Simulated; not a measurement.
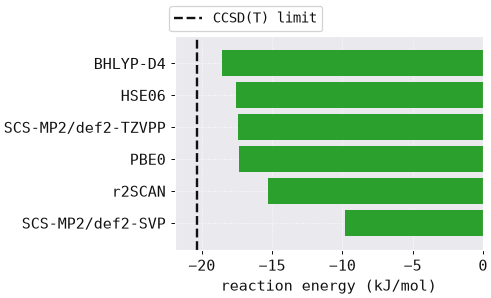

Electronic reaction energy of GaCl₃ ([Cl][Ga]([Cl])[Cl]) + HI (I) → GaICl₂ ([Cl][Ga]([Cl])[I]) + HCl (Cl) (SMILES in brackets) at several levels (functionals in def2-TZVPP unless a basis is named), isolated molecules at PBE0-D4 triple-zeta geometries, minima by their frequencies, no zero-point or thermal terms. The line is frozen-core CCSD(T) at the basis limit (MP2 extrapolated from triple and quadruple zeta, plus CCSD(T) less MP2 in a smaller set). No dispersion term is added to HSE06, PBE0 and r2SCAN. The distance of SCS-MP2/def2-TZVPP and SCS-MP2/def2-SVP to the limit includes basis error. Core potentials past Kr. The limit lies 4.7 kJ/mol from CCSD(T)/def2-TZVPP, so the line itself is uncertain by a part of that.

What do zero-point energy and temperature add?

Zero-point change 2.4 kJ/mol; at 298.15 K and 1 bar the CCSD(T) limit plus thermal terms gives an enthalpy of reaction of −17.1 and a free energy of −19.9 kJ/mol (harmonic PBE0-D4 modes, ideal gas).

Which level comes closest to the line (CCSD(T) limit), and which misses most?

Closest BHLYP-D4 (−18.5 kJ/mol), against −20.3 kJ/mol; farthest SCS-MP2/def2-SVP (−9.8 kJ/mol).

Known limits of this run: no scalar relativity up to krypton; outer-core shells are correlated without core-valence functions, which makes the correlated values less sure; spin-orbit coupling is left out, and with I it can shift these values.
